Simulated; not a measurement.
# Transmission over the surface Brillouin zone: Pd(100) / 2 x (2 Ir(100), 2 Pd(100)) / Pd(100)

Electrons pass Pd(100) / 2 x (2 Ir(100), 2 Pd(100)) / Pd(100) along the stacking direction (PBE). Each point is one wave vector in the plane, which is kept on the way through; one spin is counted, at 0.01 eV from the Fermi level. The mesh has 26 × 26 points. All parts share one lattice in the plane, so those that would have another are stretched or squeezed there. The atoms stand where they were built, without relaxation. Spin–orbit coupling is left out.

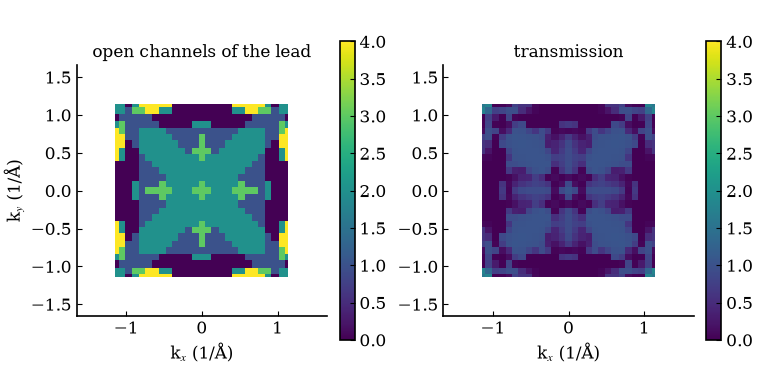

Averaged over the zone the lead offers 1.45 channels a cell and 0.50 passes, 35 %. Over 23 % of the zone the lead has no channel at this energy, so nothing can pass there.

Values given without a source come from calculations.

Cost of the run (SCF and transmission, PBE, Ir2Pd5, 14 atoms, k-mesh 14×14×1, cutoff 420 eV): 2.5 min of wall time on 4 threads of Arm Neoverse V2, shared host.
